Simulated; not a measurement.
Geometry relaxation, with input and output: VBr$_{3}$ (part 1 of 2)

The run: geometry relaxation of VBr$_{3}$ (R-3, 8 atoms in the cell). Method and program: DFT, PBE, dispersion d3bj, plane waves, PAW, Ueff = 3.25 eV on V d, spin-polarised.

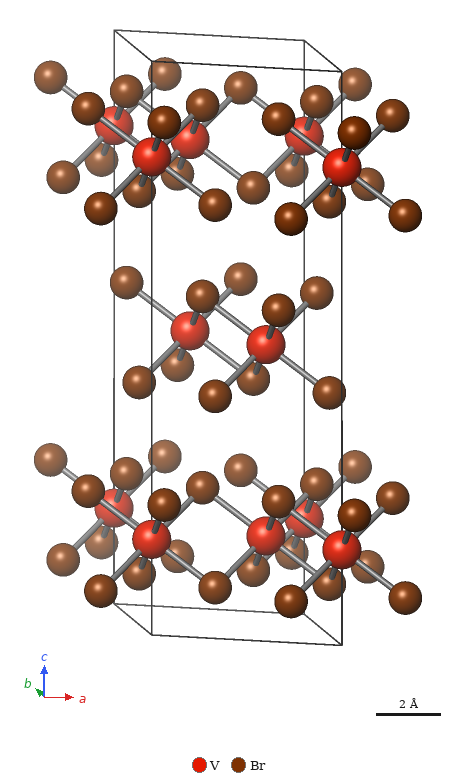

Figure 1. The structure as given in the input (ball-and-stick view of the cell 3 times as large as that of the calculation, set on its symmetry axes, seen slightly off an axis; bonded neighbours outside the cell are drawn too). Near neighbours in the crystal (not all of them lie inside the picture): V has 6 Br at 2.56 Å; Br has 2 V at 2.56 Å.

Input:
```yaml
crystal:
  lattice:
    - [3.18555, 1.83917815, 6.12543333]
    - [-3.18555, 1.83917815, 6.12543333]
    - [0.0, -3.6783563, 6.12543333]
  atoms:
    - { symbol: V, position: [0.16666667, 0.16666667, 0.16666667], spin: 2.09 }
    - { symbol: V, position: [0.83333333, 0.83333333, 0.83333333], spin: 2.09 }
    - { symbol: Br, position: [0.75533333, 0.08866667, 0.422] }
    - { symbol: Br, position: [0.422, 0.75533333, 0.08866667] }
    - { symbol: Br, position: [0.08866667, 0.422, 0.75533333] }
    - { symbol: Br, position: [0.578, 0.24466667, 0.91133333] }
    - { symbol: Br, position: [0.91133333, 0.578, 0.24466667] }
    - { symbol: Br, position: [0.24466667, 0.91133333, 0.578] }
basis:
  ecutwfc: 300
  ecutrho_ratio: 4
kpoints:
  mp_grid: { grid: [4, 4, 4] }
hamiltonian:
  xc: pbe
  hubbard: { sites: [{ species: V, l: d, u_eff: 3.25 }] }
  dispersion: d3bj
scf:
  occupations: { method: gaussian, width: 0.05 }
  lower_state_search: "off"
output:
  forces: true
  stress: true
  eigenvalues: true
  populations: true
magnetization:
  spin_polarized: true
relax:
  f_tol: 0.04
  max_steps: 40
  cell: { stress_tol: 0.4, fix: [volume] }
checkpoint:
  read: start.run
  write: ck
  compress: false
  write_wavefunctions: false
  write_every: 100000
```

Run as:
```bash
dft run input.yaml --threads 4 --pin off --max-ram 10240MiB --backend cpu --events-out ev --progress --plain --runs-dir out
```

The program's output:
```
Warning: basis.ecutwfc = 300 eV is below the records' recommended 420 eV, and the density's cutoff is lower with it unless basis.ecutrho_ratio is high enough to keep the records' density cutoff: compare with a run at a higher cutoff
Warning: basis.ecutrho_ratio = 4 (ecutrho = 1200 eV) is below the records' recommended 1680 eV
Warning: checkpoint.read: spin seed differs: saved aaa5c0e36330…, current 076eabee88dc…; the loaded state replaces the seed-built initial guess (but the starting_ns of a DFT+U solve that opens without the state's occupation matrices), so the run may converge into the producing seed's basin, or, where the symmetry group that follows from this deck's starting moments and starting_ns does not hold the saved magnetisation, lose that magnetisation at its first build. Where atoms have moved since the state was saved, this difference can also decide whether moments are moved with them. A self-consistent run of this deck without the state starts from its starting moments and, under a DFT+U term, its starting_ns
V: projections on atomic orbitals take those of the free atom [Ne] 3s2 3p6 3d3 4s2, of charge +0.00 (hamiltonian.pseudopotentials.projection_atoms); the dataset's partial waves leave at most 5.8e-7 of an orbital's norm unspanned inside its sphere
Br: projections on atomic orbitals take those of the free atom [Ar 3d10] 4s2 4p5, of charge +0.00 (hamiltonian.pseudopotentials.projection_atoms); the dataset's partial waves leave at most 2.8e-6 of an orbital's norm unspanned inside its sphere
Engine: dft, aarch64-unknown-linux-gnu
Pseudopotentials: kind: paw
Pseudopotential: V, paw, valence charge 13, recommended cutoff 420 eV (normal), V.paw
Pseudopotential: Br, paw, valence charge 7, recommended cutoff 420 eV (normal), Br.paw
Functional definition: PBE
  parameter kappa = 0.804
  parameter beta = 0.06672455060314922
  exchange = pbe_x(kappa = kappa, mu = beta*pi^2/3)
  correlation = pbe_c(beta = beta)
Crystal: 8 atoms, lattice volume = 215.326 Å³
Basis set: ecut = 300 eV, 2525 PW (Γ), exchange–correlation on 90×90×90 points (8 copies of the dense FFT grid, shifted against one another)
Bands: 45, of which v1, the nominal top of the filled ones, is band 34 counted from 1 (33 counted from 0)
Symmetry: 6 space group operations
Space group: R-3 (ITA 148), of the structure as read, at distance tolerance 6.0e-5 Å
Magnetic group: BNS 148.17 (UNI 1247), of the structure as read, at distance tolerance 6.0e-5 Å
k-points: 14 of 64
Non-local potential: V, projectors of the file, l = 0: 3, l = 1: 2, l = 2: 3, l = 3: 1
Non-local potential: Br, projectors of the file, l = 0: 2, l = 1: 2, l = 2: 2
PAW form: soft (Blöchl's): semilocal exchange-correlation on the pseudo side does not see the compensation charge
PAW one-centre angular grid: V, 590 points (default); XC on 64 Gauss nodes
PAW one-centre angular grid: Br, 110 points (default); XC on 64 Gauss nodes
Initial density: read from a saved state, or passed on in memory by an earlier SCF of this step, an earlier step, the calling program or the single point that the run made first
Starting moments: Σ|m| = 4.18 μB on 2 of 8 sites; this step starts from the density that it was given
Initial wavefunctions: pseudopotential atomic-orbital guess
Functional: x = pbe(κ = 0.804, μ = 0.2195149727645171), c = pbe(β = 0.06672455060314922)
iter 1 solved again at ethr=2.35e-6 eV; its pass at ethr=3.10e-3 eV (dr2=1.60e-3 eV) is discarded
SCF iter   1: F=—  HF=-22528.667217 eV  |F-HF|=—  |Δ(HF+E_count)|=         —  Δρ=4.21e-6 (↑4.21e-6 ↓2.78e-6)  dr2=3.87e-8  dr2_m=5.20e-9  M=4.000 μB ∫|m|=4.799 μB  β_m=0.30  ethr=2.35e-6  ⟨swp⟩=3.0  Hψ=9375  notcnv=0
eigensolver tolerance schedule: the retry pair's looser diagonalisation over-reported the residual by 41244.69 of it (diagonalisation noise at an unbounded share of the residual, at the tolerance the schedule requests for it); recorded, not acted on — ethr = c·dr2/N_el stays at c = 1.0e-1
preconditioner: auto → Resta (q_TF=auto, 2.251 Å⁻¹)  ε∞=5.2  [insulator: Δε(μ)=1.408 eV  Ē_g=8.941 eV  σ=0.050 eV  W_gap=1.00  n_scr=46 (ndim 8)  ℏωp=18.2 eV  f_vac=0.030  D(μ)=0.00/eV (n_scr^D=0)  ε∞_Penn≈5.2]
spin=Collinear: Resta preconditioning applied to the charge; magnetization (m = ρ↑ − ρ↓) channel mixes plain (no charge-response kernel on spin).
SCF iter   2: F=—  HF=-22528.667193 eV  |F-HF|=—  |Δ(HF+E_count)|=   2.38e-5  Δρ=2.60e-6 (↑2.60e-6 ↓1.68e-6)  dr2=2.04e-8  dr2_m=2.70e-9  M=4.000 μB ∫|m|=4.799 μB  β_m=0.42  ethr=5.69e-11  ⟨swp⟩=10.6  Hψ=6445  notcnv=0
SCF iter   3: F=-22528.667193 eV  HF=-22528.667193 eV  |F-HF|=1.28e-8  |Δ(HF+E_count)|=   1.49e-8  Δρ=2.09e-6 (↑2.09e-6 ↓9.70e-7)  dr2=6.43e-9  dr2_m=2.03e-9  M=4.000 μB ∫|m|=4.799 μB  ethr=2.99e-11  ⟨swp⟩=1.4  Hψ=2768  notcnv=0
SCF 1 converged in 3 iterations: F = -22528.667193 eV  dr2 = 6.43e-9
  greatest PAW one-centre occupation: 1.002 electrons in one spin orbital (limit 2), on the V atom at site 1 (counted from 0), in its partial waves of l = 1
relax step   1: F+E_penalty+E_count = -22528.66719315 eV  Δ(F+E_penalty+E_count) = +0.000e0 eV  max|allowed force component| = 2.278e-1 eV/Å  Δτ_max = 0.0000 Å  P = +0.243 GPa  Ω = 215.326 Å³  fix = [volume]  reactions: volume +0.243 GPa  (3 SCF iters, dr2 threshold 1.00e-7 eV, accepted)
Basis set: ecut = 300 eV, 2507 PW (Γ), exchange–correlation on 90×90×90 points (8 copies of the dense FFT grid, shifted against one another)
Initial density: handed on by an earlier stage of this run
Initial wavefunctions: those handed on with the density
iter 1 solved again at ethr=1.23e-4 eV; its pass at ethr=3.10e-3 eV (dr2=8.34e-2 eV) is discarded
SCF iter   1: F=—  HF=-22528.591600 eV  |F-HF|=—  |Δ(HF+E_count)|=         —  Δρ=4.02e-3 (↑4.02e-3 ↓2.75e-3)  dr2=8.81e-2  dr2_m=2.38e-3  M=4.000 μB ∫|m|=4.810 μB  β_m=0.30  ethr=1.23e-4  ⟨swp⟩=2.1  Hψ=6952  notcnv=0
preconditioner: auto → Resta (q_TF=auto, 2.251 Å⁻¹)  ε∞=5.2  [insulator: Δε(μ)=1.391 eV  Ē_g=8.944 eV  σ=0.050 eV  W_gap=1.00  n_scr=46 (ndim 8)  ℏωp=18.2 eV  f_vac=0.036  D(μ)=0.00/eV (n_scr^D=0)  ε∞_Penn≈5.2]
spin=Collinear: Resta preconditioning applied to the charge; magnetization (m = ρ↑ − ρ↓) channel mixes plain (no charge-response kernel on spin).
SCF iter   2: F=—  HF=-22528.582117 eV  |F-HF|=—  |Δ(HF+E_count)|=   9.48e-3  Δρ=2.84e-3 (↑2.84e-3 ↓1.95e-3)  dr2=3.98e-2  dr2_m=1.37e-3  M=4.000 μB ∫|m|=4.800 μB  β_m=0.58  ethr=1.23e-4  ⟨swp⟩=1.6  Hψ=1396  notcnv=0
SCF iter   3: F=—  HF=-22528.578811 eV  |F-HF|=—  |Δ(HF+E_count)|=   3.31e-3  Δρ=1.27e-3 (↑1.27e-3 ↓8.01e-4)  dr2=1.03e-2  dr2_m=3.70e-4  M=4.000 μB ∫|m|=4.808 μB  β_m=0.53  ethr=5.85e-5  ⟨swp⟩=2.5  Hψ=2167  notcnv=0
SCF iter   4: F=—  HF=-22528.578718 eV  |F-HF|=—  |Δ(HF+E_count)|=   9.22e-5  Δρ=4.04e-4 (↑4.04e-4 ↓2.84e-4)  dr2=7.74e-4  dr2_m=7.54e-5  M=4.000 μB ∫|m|=4.800 μB  β_m=0.77  ethr=1.51e-5  ⟨swp⟩=2.6  Hψ=2046  notcnv=0
SCF iter   5: F=—  HF=-22528.579361 eV  |F-HF|=—  |Δ(HF+E_count)|=   6.43e-4  Δρ=1.57e-4 (↑1.57e-4 ↓6.58e-5)  dr2=1.16e-4  dr2_m=9.75e-6  M=4.000 μB ∫|m|=4.802 μB  β_m=0.88  ethr=1.14e-6  ⟨swp⟩=2.5  Hψ=1998  notcnv=0
SCF iter   6: F=—  HF=-22528.579413 eV  |F-HF|=—  |Δ(HF+E_count)|=   5.22e-5  Δρ=4.80e-5 (↑4.80e-5 ↓2.38e-5)  dr2=1.06e-5  dr2_m=7.59e-7  M=4.000 μB ∫|m|=4.801 μB  β_m=0.94  ethr=1.71e-7  ⟨swp⟩=2.0  Hψ=1960  notcnv=0
SCF iter   7: F=-22528.579419 eV  HF=-22528.579418 eV  |F-HF|=2.86e-7  |Δ(HF+E_count)|=   4.95e-6  Δρ=1.01e-5 (↑1.01e-5 ↓4.04e-6)  dr2=2.39e-7  dr2_m=5.30e-8  M=4.000 μB ∫|m|=4.801 μB  ethr=1.18e-9  ⟨swp⟩=5.4  Hψ=5527  notcnv=0
SCF 2 converged in 7 iterations: F = -22528.579419 eV  dr2 = 2.39e-7
relax step   2: F+E_penalty+E_count = -22528.57941864 eV  Δ(F+E_penalty+E_count) = +8.777e-2 eV  max|allowed force component| = 2.650e-1 eV/Å  Δτ_max = 0.1945 Å  P = +0.443 GPa  Ω = 215.326 Å³  energy of the carried Pulay correction = -7.694e-16 eV  fix = [volume]  (7 SCF iters, dr2 threshold 8.00e-7 eV, rejected (line search))
Basis set: ecut = 300 eV, 2513 PW (Γ), exchange–correlation on 90×90×90 points (8 copies of the dense FFT grid, shifted against one another)
iter 1 solved again at ethr=3.96e-5 eV; its pass at ethr=3.10e-3 eV (dr2=2.70e-2 eV) is discarded
SCF iter   1: F=—  HF=-22528.715493 eV  |F-HF|=—  |Δ(HF+E_count)|=         —  Δρ=2.38e-3 (↑2.38e-3 ↓1.63e-3)  dr2=2.59e-2  dr2_m=9.63e-4  M=4.000 μB ∫|m|=4.779 μB  β_m=0.30  ethr=3.96e-5  ⟨swp⟩=2.3  Hψ=6841  notcnv=0
preconditioner: auto → Resta (q_TF=auto, 2.251 Å⁻¹)  ε∞=5.1  [insulator: Δε(μ)=1.448 eV  Ē_g=9.006 eV  σ=0.050 eV  W_gap=1.00  n_scr=46 (ndim 8)  ℏωp=18.2 eV  f_vac=0.032  D(μ)=0.00/eV (n_scr^D=0)  ε∞_Penn≈5.1]
spin=Collinear: Resta preconditioning applied to the charge; magnetization (m = ρ↑ − ρ↓) channel mixes plain (no charge-response kernel on spin).
SCF iter   2: F=—  HF=-22528.713083 eV  |F-HF|=—  |Δ(HF+E_count)|=   2.41e-3  Δρ=1.74e-3 (↑1.74e-3 ↓1.19e-3)  dr2=1.39e-2  dr2_m=5.77e-4  M=4.000 μB ∫|m|=4.778 μB  β_m=0.65  ethr=3.80e-5  ⟨swp⟩=1.0  Hψ=1260  notcnv=0
SCF iter   3: F=—  HF=-22528.712031 eV  |F-HF|=—  |Δ(HF+E_count)|=   1.05e-3  Δρ=3.24e-4 (↑3.24e-4 ↓2.01e-4)  dr2=5.14e-4  dr2_m=4.29e-5  M=4.000 μB ∫|m|=4.773 μB  β_m=0.82  ethr=2.04e-5  ⟨swp⟩=2.1  Hψ=1878  notcnv=0
SCF iter   4: F=—  HF=-22528.712316 eV  |F-HF|=—  |Δ(HF+E_count)|=   2.85e-4  Δρ=2.64e-4 (↑2.64e-4 ↓1.47e-4)  dr2=4.26e-4  dr2_m=1.52e-5  M=4.000 μB ∫|m|=4.774 μB  β_m=0.79  ethr=7.56e-7  ⟨swp⟩=2.0  Hψ=2091  notcnv=0
SCF iter   5: F=—  HF=-22528.712353 eV  |F-HF|=—  |Δ(HF+E_count)|=   3.74e-5  Δρ=7.91e-5 (↑7.91e-5 ↓3.02e-5)  dr2=2.68e-5  dr2_m=2.57e-6  M=4.000 μB ∫|m|=4.770 μB  β_m=0.89  ethr=6.27e-7  ⟨swp⟩=2.4  Hψ=2129  notcnv=0
SCF iter   6: F=—  HF=-22528.712377 eV  |F-HF|=—  |Δ(HF+E_count)|=   2.39e-5  Δρ=2.09e-5 (↑2.09e-5 ↓9.49e-6)  dr2=9.86e-7  dr2_m=2.34e-7  M=4.000 μB ∫|m|=4.770 μB  β_m=0.95  ethr=3.95e-8  ⟨swp⟩=2.0  Hψ=1960  notcnv=0
SCF iter   7: F=—  HF=-22528.712346 eV  |F-HF|=—  |Δ(HF+E_count)|=   3.11e-5  Δρ=4.51e-6 (↑4.51e-6 ↓2.38e-6)  dr2=6.02e-8  dr2_m=1.11e-8  M=4.000 μB ∫|m|=4.770 μB  β_m=0.97  ethr=1.45e-9  ⟨swp⟩=2.0  Hψ=2182  notcnv=0
iter 8 did not close the SCF: its close was put off until two iterations running show no level that it waits for move by more than its bar (scf_convergence_deferred on its scf_iter line)
SCF iter   8: F=-22528.712346 eV  HF=-22528.712346 eV  |F-HF|=5.63e-9  |Δ(HF+E_count)|=   1.34e-7  Δρ=9.67e-7 (↑9.67e-7 ↓5.78e-7)  dr2=4.21e-9  dr2_m=3.67e-10  M=4.000 μB ∫|m|=4.770 μB  β_m=0.99  ethr=7.53e-12  ⟨swp⟩=4.4  Hψ=5381  notcnv=0
iter 9 did not close the SCF: its close was put off until two iterations running show no level that it waits for move by more than its bar (scf_convergence_deferred on its scf_iter line)
SCF iter   9: F=-22528.712346 eV  HF=-22528.712346 eV  |F-HF|=5.68e-10  |Δ(HF+E_count)|=   7.65e-9  Δρ=3.16e-7 (↑3.16e-7 ↓1.86e-7)  dr2=3.20e-10  dr2_m=4.09e-11  M=4.000 μB ∫|m|=4.770 μB  β_m=0.99  ethr=6.19e-12  ⟨swp⟩=2.0  Hψ=3921  notcnv=0
SCF iter  10: F=-22528.712346 eV  HF=-22528.712346 eV  |F-HF|=4.73e-11  |Δ(HF+E_count)|=  8.80e-10  Δρ=1.34e-7 (↑1.34e-7 ↓6.68e-8)  dr2=2.58e-11  dr2_m=7.73e-12  M=4.000 μB ∫|m|=4.770 μB  ethr=1.00e-12  ⟨swp⟩=1.4  Hψ=3583  notcnv=0
SCF 3 converged in 10 iterations: F = -22528.712346 eV  dr2 = 2.58e-11
relax step   3: F+E_penalty+E_count = -22528.71234633 eV  Δ(F+E_penalty+E_count) = -4.515e-2 eV  max|allowed force component| = 6.117e-2 eV/Å  Δτ_max = 0.0784 Å  P = +0.719 GPa  Ω = 215.326 Å³  energy of the carried Pulay correction = +3.077e-15 eV  fix = [volume]  reactions: volume +0.719 GPa  (10 SCF iters, accepted)
iter 1 solved again at ethr=1.87e-6 eV; its pass at ethr=3.10e-3 eV (dr2=1.27e-3 eV) is discarded
SCF iter   1: F=—  HF=-22528.714855 eV  |F-HF|=—  |Δ(HF+E_count)|=         —  Δρ=3.34e-4 (↑3.24e-4 ↓3.34e-4)  dr2=1.23e-3  dr2_m=3.05e-5  M=4.000 μB ∫|m|=4.775 μB  β_m=0.30  ethr=1.87e-6  ⟨swp⟩=3.1  Hψ=6330  notcnv=0
preconditioner: auto → Resta (q_TF=auto, 2.251 Å⁻¹)  ε∞=5.1  [insulator: Δε(μ)=1.451 eV  Ē_g=8.978 eV  σ=0.050 eV  W_gap=1.00  n_scr=46 (ndim 8)  ℏωp=18.2 eV  f_vac=0.029  D(μ)=0.00/eV (n_scr^D=0)  ε∞_Penn≈5.1]
spin=Collinear: Resta preconditioning applied to the charge; magnetization (m = ρ↑ − ρ↓) channel mixes plain (no charge-response kernel on spin).
SCF iter   2: F=—  HF=-22528.714754 eV  |F-HF|=—  |Δ(HF+E_count)|=   1.02e-4  Δρ=2.41e-4 (↑2.41e-4 ↓1.82e-4)  dr2=2.22e-4  dr2_m=3.18e-5  M=4.000 μB ∫|m|=4.779 μB  β_m=0.39  ethr=1.81e-6  ⟨swp⟩=1.3  Hψ=1362  notcnv=0
SCF iter   3: F=—  HF=-22528.714726 eV  |F-HF|=—  |Δ(HF+E_count)|=   2.75e-5  Δρ=1.38e-4 (↑1.38e-4 ↓1.08e-4)  dr2=7.21e-5  dr2_m=1.21e-5  M=4.000 μB ∫|m|=4.781 μB  β_m=0.57  ethr=3.26e-7  ⟨swp⟩=1.9  Hψ=1558  notcnv=0
SCF iter   4: F=—  HF=-22528.714739 eV  |F-HF|=—  |Δ(HF+E_count)|=   1.27e-5  Δρ=3.50e-5 (↑3.50e-5 ↓1.73e-5)  dr2=4.57e-6  dr2_m=8.13e-7  M=4.000 μB ∫|m|=4.785 μB  β_m=0.78  ethr=1.06e-7  ⟨swp⟩=2.9  Hψ=2128  notcnv=0
SCF iter   5: F=—  HF=-22528.714742 eV  |F-HF|=—  |Δ(HF+E_count)|=   2.71e-6  Δρ=6.59e-6 (↑6.59e-6 ↓5.99e-6)  dr2=3.36e-7  dr2_m=3.23e-8  M=4.000 μB ∫|m|=4.787 μB  β_m=0.89  ethr=6.72e-9  ⟨swp⟩=2.0  Hψ=1807  notcnv=0
SCF iter   6: F=-22528.714742 eV  HF=-22528.714742 eV  |F-HF|=2.19e-8  |Δ(HF+E_count)|=   1.44e-7  Δρ=2.25e-6 (↑2.25e-6 ↓1.81e-6)  dr2=1.81e-8  dr2_m=4.33e-9  M=4.000 μB ∫|m|=4.787 μB  ethr=3.44e-10  ⟨swp⟩=5.9  Hψ=4483  notcnv=0
SCF 4 converged in 6 iterations: F = -22528.714742 eV  dr2 = 1.81e-8
relax step   4: F+E_penalty+E_count = -22528.71474174 eV  Δ(F+E_penalty+E_count) = -2.395e-3 eV  max|allowed force component| = 1.183e-2 eV/Å  Δτ_max = 0.0115 Å  P = +0.366 GPa  Ω = 215.326 Å³  energy of the carried Pulay correction = -2.308e-15 eV  fix = [volume]  reactions: volume +0.366 GPa  (6 SCF iters, dr2 threshold 2.34e-7 eV, accepted)
Initial wavefunctions: pseudopotential atomic-orbital guess (no wavefunctions were taken with the density)
iter 1 solved again at ethr=2.41e-6 eV; its pass at ethr=3.10e-3 eV (dr2=1.64e-3 eV) is discarded
SCF iter   1: F=—  HF=-22528.716867 eV  |F-HF|=—  |Δ(HF+E_count)|=         —  Δρ=3.89e-5 (↑3.89e-5 ↓2.58e-5)  dr2=1.56e-6  dr2_m=2.33e-7  M=4.000 μB ∫|m|=4.787 μB  β_m=0.30  ethr=2.41e-6  ⟨swp⟩=3.0  Hψ=9422  notcnv=0
eigensolver tolerance schedule: the retry pair's looser diagonalisation over-reported the residual by 1048.34 of it (diagonalisation noise at 4.41 of the residual, at the tolerance the schedule requests for it); recorded, not acted on — ethr = c·dr2/N_el stays at c = 1.0e-1
preconditioner: auto → Resta (q_TF=auto, 2.251 Å⁻¹)  ε∞=5.1  [insulator: Δε(μ)=1.442 eV  Ē_g=8.971 eV  σ=0.050 eV  W_gap=1.00  n_scr=46 (ndim 8)  ℏωp=18.2 eV  f_vac=0.029  D(μ)=0.00/eV (n_scr^D=0)  ε∞_Penn≈5.1]
spin=Collinear: Resta preconditioning applied to the charge; magnetization (m = ρ↑ − ρ↓) channel mixes plain (no charge-response kernel on spin).
SCF iter   2: F=—  HF=-22528.716871 eV  |F-HF|=—  |Δ(HF+E_count)|=   4.02e-6  Δρ=2.59e-5 (↑2.59e-5 ↓1.86e-5)  dr2=7.26e-7  dr2_m=1.01e-7  M=4.000 μB ∫|m|=4.787 μB  β_m=0.61  ethr=2.30e-9  ⟨swp⟩=3.2  Hψ=2667  notcnv=0
SCF iter   3: F=—  HF=-22528.716902 eV  |F-HF|=—  |Δ(HF+E_count)|=   3.02e-5  Δρ=1.38e-5 (↑1.38e-5 ↓6.59e-6)  dr2=1.07e-6  dr2_m=5.14e-8  M=4.000 μB ∫|m|=4.788 μB  β_m=0.53  ethr=1.07e-9  ⟨swp⟩=2.0  Hψ=1905  notcnv=0
SCF iter   4: F=—  HF=-22528.716902 eV  |F-HF|=—  |Δ(HF+E_count)|=   7.09e-7  Δρ=6.10e-6 (↑6.10e-6 ↓1.42e-6)  dr2=5.60e-8  dr2_m=2.03e-8  M=4.000 μB ∫|m|=4.787 μB  β_m=0.77  ethr=1.07e-9  ⟨swp⟩=2.2  Hψ=1786  notcnv=0
SCF iter   5: F=—  HF=-22528.716902 eV  |F-HF|=—  |Δ(HF+E_count)|=   1.02e-7  Δρ=2.31e-6 (↑2.31e-6 ↓1.30e-6)  dr2=1.32e-8  dr2_m=2.33e-9  M=4.000 μB ∫|m|=4.787 μB  β_m=0.76  ethr=8.24e-11  ⟨swp⟩=2.0  Hψ=2184  notcnv=0
SCF iter   6: F=—  HF=-22528.716902 eV  |F-HF|=—  |Δ(HF+E_count)|=   9.84e-9  Δρ=1.39e-6 (↑1.39e-6 ↓1.07e-6)  dr2=1.07e-8  dr2_m=2.10e-10  M=4.000 μB ∫|m|=4.788 μB  β_m=0.83  ethr=7.53e-12  ⟨swp⟩=5.9  Hψ=4311  notcnv=0
SCF iter   7: F=-22528.716902 eV  HF=-22528.716902 eV  |F-HF|=2.66e-10  |Δ(HF+E_count)|=  8.04e-10  Δρ=4.52e-7 (↑4.52e-7 ↓3.65e-7)  dr2=8.02e-10  dr2_m=2.30e-11  M=4.000 μB ∫|m|=4.788 μB  ethr=7.53e-12  ⟨swp⟩=2.0  Hψ=3366  notcnv=0
SCF 5 converged in 7 iterations: F = -22528.716902 eV  dr2 = 8.02e-10
relax step   5: F+E_penalty+E_count = -22528.71690234 eV  Δ(F+E_penalty+E_count) = -2.161e-3 eV  max|allowed force component| = 1.167e-2 eV/Å  Δτ_max = 0.0000 Å  P = +0.377 GPa  Ω = 215.326 Å³  fix = [volume]  reactions: volume +0.377 GPa  stress off target by 3.17e-1 GPa on what of the cell is left free  SCF on the basis re-selected at this cell (its energy is not comparable with the rows above)  (7 SCF iters)
```

Timing: the run behind this (8 atoms in its input) took 18 s on 4 threads of Arm Neoverse V1, with a peak memory of 0.63 GiB. The host was shared with other jobs. The program was a development build.
